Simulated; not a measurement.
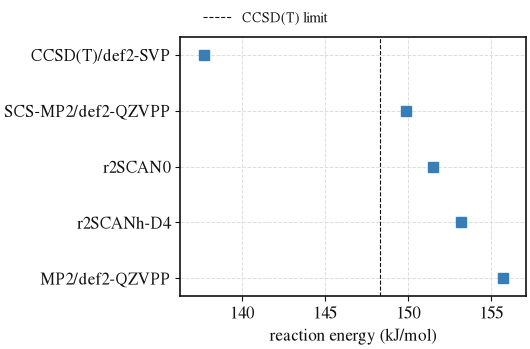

Electronic reaction energy of AlN₂H₄Cl ([NH2][Al]([NH2])[Cl]) + H₂ ([H][H]) → AlN₂H₅ ([NH2][AlH][NH2]) + HCl (Cl) (SMILES in brackets) at several levels (functionals in def2-TZVPP unless a basis is named), isolated molecules at PBE0-D4 triple-zeta geometries, minima by their frequencies, no zero-point or thermal terms. The line is frozen-core CCSD(T) at the basis limit (MP2 extrapolated from triple and quadruple zeta, plus CCSD(T) less MP2 in a smaller set). No dispersion term is added to r2SCAN0. The distance of CCSD(T)/def2-SVP, SCS-MP2/def2-QZVPP and MP2/def2-QZVPP to the limit includes basis error. The limit lies 4.3 kJ/mol from CCSD(T)/def2-TZVPP, so the line itself is uncertain by a part of that.

> What range do the values span, the line included?

From 137.7 kJ/mol (CCSD(T)/def2-SVP) to 155.7 kJ/mol (MP2/def2-QZVPP).

> Give the values.

```tsv
level	kJ/mol	less CCSD(T) limit
CCSD(T)/def2-SVP	137.7	−10.6
SCS-MP2/def2-QZVPP	149.9	1.6
r2SCAN0	151.5	3.2
r2SCANh-D4	153.2	4.9
MP2/def2-QZVPP	155.7	7.4
CCSD(T) limit	148.3	0.0
```
